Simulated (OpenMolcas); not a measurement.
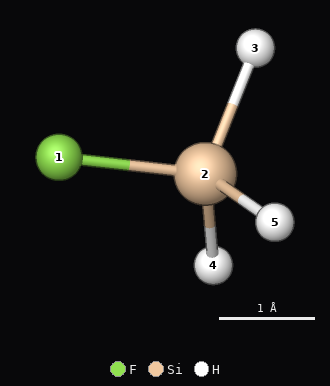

*The structure (ball-and-stick view, seen at a tilt; atoms are numbered from 1 in the order of the input).*

Bond lengths as drawn: F–Si 1.60 Å and H–Si 1.48 Å.

Run report: SiH$_{3}$F, single-point calculation (part 1 of 2)

System: SiH$_{3}$F, SMILES F[SiH3].
Method: MC-PDFT (tLSDA)/ANO-XS-VDZP, DKH2 (OpenMolcas 26.06).

The geometry comes from this level: PBE0-D4/def2-TZVP.

### The input
```
>>> EXPORT MOLCAS_PRINT=2

&GATEWAY
 XBAS
 F.ANO-XS-VDZP
 Si.ANO-XS-VDZP
 H.ANO-XS-VDZP
 End of Basis
 ZMAT
 F1
 Si2 1 1.59994
 H3 2 1.481757 1 108.32834
 H4 2 1.48166 3 110.58575 1 118.57536
 H5 2 1.481652 4 110.58883 3 -122.84593
 End of ZMAT
 FINITE

&SEWARD
 RELATIVISTIC
 R02E00
 GRIDINPUT
 Grid=UltraFine
 End of Grid

&RASSCF
 FILEORB
 $CurrDir/step2.RasOrb
 SPIN
 1
 NACTEL
 14 0 0
 INACTIVE
 6
 RAS2
 11
 ORBLISTING
 Few
 ORBAPPEAR
 Compact

&MCPDFT
 KSDFT
 T:LSDA
```

Launch command:
```bash
export MOLCAS_MEM=1860
pymolcas step10.input > step10.log
```

### What the program printed
```
--- Start Module: gateway ---

                                              &GATEWAY

                       available to each process: 1.9 GB of memory, 1 thread

++    Symmetry information:
      ---------------------

                    Character Table for C1

                             E
                    a        1  x, y, xy, Rz, z, xz, Ry, yz, Rx, I
--

++    Basis set information:
      ----------------------

      Basis set label: F.ANO-XS...3S2P1D.

      Electronic valence basis set:
      ------------------
      Associated Effective Charge   9.000000 au
      Associated Actual Charge      9.000000 au
      Nuclear Model: Finite nucleus - Gaussian distribution
        Gaussian exponent, Xi/bohr**(-2):  5.35469E+08

      Shell  nPrim  nBasis  Cartesian Spherical Contaminant
         s       8       3        X
         p       4       2        X
         d       1       1                 X

      Basis set label: SI.ANO-XS...4S3P1D.

      Electronic valence basis set:
      ------------------
      Associated Effective Charge  14.000000 au
      Associated Actual Charge     14.000000 au
      Nuclear Model: Finite nucleus - Gaussian distribution
        Gaussian exponent, Xi/bohr**(-2):  4.34677E+08

      Shell  nPrim  nBasis  Cartesian Spherical Contaminant
         s      11       4        X
         p       7       3        X
         d       1       1                 X

      Basis set label: H.ANO-XS...2S1P.

      Electronic valence basis set:
      ------------------
      Associated Effective Charge   1.000000 au
      Associated Actual Charge      1.000000 au
      Nuclear Model: Finite nucleus - Gaussian distribution
        Gaussian exponent, Xi/bohr**(-2):  2.12482E+09

      Shell  nPrim  nBasis  Cartesian Spherical Contaminant
         s       4       2        X
         p       1       1        X
--

++    Molecular structure info:
      -------------------------

                    ************************************************
                    **** Cartesian Coordinates / bohr, angstrom ****
                    ************************************************

     Center  Label                x              y              z                     x              y              z
        1      F1               0.000000       0.000000       0.000000              0.000000       0.000000       0.000000
        2      SI2              0.000000       0.000000       3.023448              0.000000       0.000000       1.599940
        3      H3               2.658065       0.000000       3.903978              1.406588       0.000000       2.065896
        4      H4              -1.328789      -2.301862       3.903997             -0.703165      -1.218093       2.065906
        5      H5              -1.328987       2.301709       3.904052             -0.703270       1.218012       2.065935

                    ***************************************
                    *    InterNuclear Distances / bohr    *
                    ***************************************

               1 F1            2 SI2           3 H3            4 H4            5 H5
    1 F1       0.000000
    2 SI2      3.023448        0.000000
    3 H3       4.722961        2.800115        0.000000
    4 H4       4.722864        2.799932        4.603648        0.000000
    5 H5       4.722890        2.799916        4.603743        4.603571        0.000000

                    *******************************************
                    *    InterNuclear Distances / angstrom    *
                    *******************************************

               1 F1            2 SI2           3 H3            4 H4            5 H5
    1 F1       0.000000
    2 SI2      1.599940        0.000000
    3 H3       2.499283        1.481757        0.000000
    4 H4       2.499232        1.481660        2.436146        0.000000
    5 H5       2.499246        1.481652        2.436196        2.436105        0.000000

                    **************************************
                    *    Valence Bond Angles / degree    *
                    **************************************
                          Atom centers                 Phi
                      3 H3       2 SI2      4 H4       110.59
                      3 H3       2 SI2      5 H5       110.59
                      4 H4       2 SI2      5 H5       110.59
--

            Nuclear Potential Energy             63.04281104 au

--- Stop Module: gateway /rc=_RC_ALL_IS_WELL_ ---

--- Start Module: seward ---

                                              &SEWARD

                       available to each process: 1.9 GB of memory, 1 thread

               SEWARD will generate:
                  Multipole Moment integrals up to order  2
                  Kinetic Energy integrals
                  Nuclear Attraction integrals (finite nuclei - Gaussian type)
                  One-Electron Hamiltonian integrals
                  Velocity integrals
                  Relativistic Douglas-Kroll-Hess integrals:
                    - Parametrization         : EXP
                    - DKH order of Hamiltonian: 2
                    - DKH order of Properties : 0
                         - multipole moment operators
                         - electric potential operators
                         - contact operators
                  Orbital angular momentum around (  0.0000  -0.0000   1.9279 )
                  Velocity quadrupole around (  0.0000  -0.0000   1.9279 )
                  Two-Electron Repulsion integrals

                   Integrals are discarded if absolute value <: 1.00E-14
                   Integral cutoff threshold is set to       <: 1.00E-16

            Nuclear Potential Energy             63.04281104 au

      Basis set specifications :
      Symmetry species         a
      Basis functions           47

--- Stop Module: seward /rc=_RC_ALL_IS_WELL_ ---
--- Module seward spent 1 second ---

--- Start Module: rasscf ---

                                              &RASSCF

                       available to each process: 1.9 GB of memory, 1 thread

      Header of the ONEINT file:
      --------------------------

      OrdInt status: non-squared

      Cartesian coordinates in angstrom:
      -----------------------------------------------------
      No.  Label        X            Y            Z
      -----------------------------------------------------
       1   F1         0.00000000   0.00000000   0.00000000
       2   SI2        0.00000000   0.00000000   1.59994000
       3   H3         1.40658755   0.00000000   2.06589631
       4   H4        -0.70316496  -1.21809310   2.06590629
       5   H5        -0.70326986   1.21801175   2.06593521
      -----------------------------------------------------
      Nuclear repulsion energy =   63.04281104

++    Wave function specifications:
      -----------------------------

      Number of closed shell electrons          12
      Number of electrons in active shells      14
      Max number of holes in RAS1 space          0
      Max nr of electrons in RAS3 space          0
      Number of inactive orbitals                6
      Number of active orbitals                 11
      Number of secondary orbitals              30
      Spin quantum number                      0.0
      State symmetry                             1
--

++    Orbital specifications:
      -----------------------

      Symmetry species                           1
                                                 a
      Frozen orbitals                            0
      Inactive orbitals                          6
      Active orbitals                           11
      RAS1 orbitals                              0
      RAS2 orbitals                             11
      RAS3 orbitals                              0
      Secondary orbitals                        30
      Deleted orbitals                           0
      Number of basis functions                 47
--

++    CI expansion specifications:
      ----------------------------

      Number of CSFs                         32670
      Number of spin combinations            54615
      Number of determinants                108900
      Number of root(s) required                 1
      Root chosen for geometry opt.              1
      CI root used                               1

      highest root included in the CI            1
      max. size of the explicit Hamiltonian    200
--

++    Optimization specifications:
      ----------------------------

      RASSCF algorithm: Conventional
      Maximum number of macro iterations       200
      Maximum number of SX iterations          100
      Threshold for RASSCF energy            1.000E-08
      Threshold for max MO rotation          1.000E-01
      Threshold for max BLB element          1.000E-04
      Level shift parameter                  5.000E-01
      Make Quasi-Newton update
--

      The MO-coefficients are taken from the file:
      step2.RasOrb
      Title: RASSCF average (pseudo-natural) orbitals

      Total molecular charge    0.00

      ************************************************************************************************************************
      *                                            Wave function control section                                             *
      ************************************************************************************************************************

                                         RASSCF iterations: Energy and convergence statistics
                                         ----------------------------------------------------

          iter iter root      energy       change     param      element    value   shift minimum  type update hh:mm:ss
 Nr of preliminary CI iterations:   4
        1   1    8    1  -390.95286356    0.00E+00   4.25E-03   13  33 1  2.66E-04*  0.00   0.00    SX    NO    0:00:01
        2   1    8    1  -390.95286367   -1.09E-07*  2.24E-03   13  33 1  2.58E-05   0.00   0.00    SX    NO    0:00:00
        3   2    7    1  -390.95286841   -4.74E-06*  7.86E-04    8  27 1 -4.49E-05   0.00   0.00    SX    NO    0:00:00
        4   5    8    1  -390.95286964   -1.23E-06*  1.52E-03   13  33 1 -1.51E-04*  0.00   0.00    SX    NO    0:00:01
        5   3    7    1  -390.95286968   -3.78E-08*  2.24E-03   13  33 1 -5.55E-05   0.00   1.54    QN   YES    0:00:01
        6   3    6    1  -390.95286969   -1.03E-08*  1.27E-03   13  33 1  8.19E-06   0.00   1.13    QN   YES    0:00:01
        7   3    5    1  -390.95286969   -1.53E-09  -1.79E-03   13  33 1  1.14E-05   0.00   1.87    QN   YES    0:00:01
      Convergence after  7 iterations
        8   3    5    1  -390.95286969   -1.04E-09  -1.79E-03   13  33 1  4.48E-06   0.00   1.87    QN   YES    0:00:01

      ************************************************************************************************************************
                                                      Wave function printout:
                       occupation of active orbitals, and spin coupling of open shells (u,d: Spin up or down)
      ************************************************************************************************************************

      Note: transformation to natural orbitals
      has been made, which may change the order of the CSFs.

      printout of CI-coefficients larger than  0.05 for root  1
      energy=    -390.952870
      conf/sym  11111111111     Coeff  Weight
             1  22222220000  -0.98339 0.96705
          2061  22202220020   0.05249 0.00276
          2856  22022220002   0.05256 0.00276
          3256  20222222000   0.06148 0.00378

      Natural orbitals and occupation numbers for root  1
      sym 1:   1.990927   1.979302   1.981240   1.981266   1.999981   1.999923   1.999868   0.021009   0.009576   0.018416
               0.018492
```

Cost: the OpenMolcas run behind this (5 atoms in its input) took 16 s of wall time on one thread of Intel Xeon Platinum 8259CL (Skylake/Cascade Lake). The host was shared with other jobs, which can slow a run.
